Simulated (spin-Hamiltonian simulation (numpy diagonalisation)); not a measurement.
# Zero-field µSR signal of a muon near ³¹P

Without an applied field, a muon's spin precesses in the fields of nearby nuclear moments. The curve is computed for a muon at rest with two ³¹P nuclei on opposite sides at 1.47 and 2.30 Å, averaged over a powder.

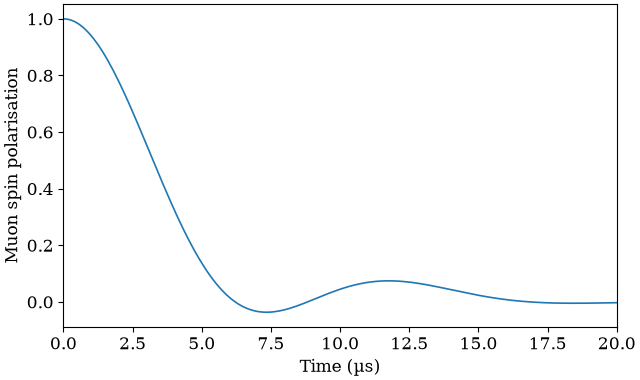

The polarisation first falls to −0.04 at 7.3 µs. Several frequencies overlap in the signal; the strongest parts are near 0.08 and 0.02 MHz. They scale with the dipolar frequency (μ₀/4π) h γ_μ γ_n / r³, 0.049 MHz for the nearest ³¹P nucleus, and so with 1/r³: the signal measures the distance to them. The whole curve is multiplied by a slow Gaussian damping (0.14 µs⁻¹) that stands for all other nuclei, so it tends to zero at long times.
